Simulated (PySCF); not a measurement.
System: C3H4F2O2.

```xyz
11

C     1.8017    0.0127    0.0796
O     0.5357   -0.1227    0.7186
C    -0.4854   -0.3601   -0.1332
O    -1.0328    0.7568   -0.8599
C    -1.7900    0.2411    0.1240
F    -2.0370    0.9806    1.1997
F    -2.9196   -0.3859   -0.2219
H     1.7956    0.8640   -0.6043
H     2.5171    0.1807    0.8801
H     2.0559   -0.8986   -0.4690
H    -0.4359   -1.2658   -0.7397
```

Geometry: GFN2-xTB.

All numbers below come from PBE0/pcSseg-1, SCF density, gas phase, non-relativistic (PySCF 2.14.0).

Q: What can the converged electron density and electron localisation function tell about the bonding?

A: C–F (1.34 Å): ρ is about 2.4 e/Å³ halfway; the ELF peaks at about 0.85 between the atoms, as expected for a polar covalent bond.
C–C (1.46 Å): ρ at the midpoint is about 1.8 e/Å³; the ELF peaks at about 0.90 between the atoms, as expected for a covalent bond.
C–H (1.09 Å): ρ is about 2 e/Å³ halfway; the ELF climbs to about 1 towards the hydrogen, as it does in any bond to H (a covalent bond by its length).

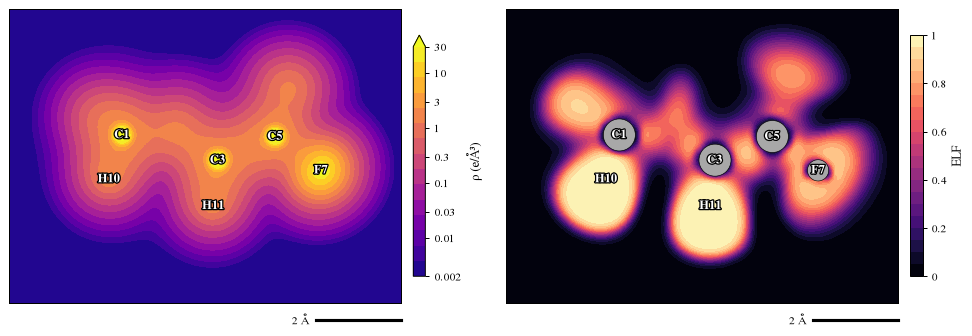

Computed electron density and electron localisation function on the plane of atoms C3, C5 and F7, in this order. Grey discs cover the atomic cores in the ELF map. 

The PBE0/pcSseg-1 NMR shielding run behind this (11 atoms in its input) took 17 s of wall time on one thread of Arm Neoverse V1, with a peak memory of 0.65 GiB. The host was shared, so the time is rough.
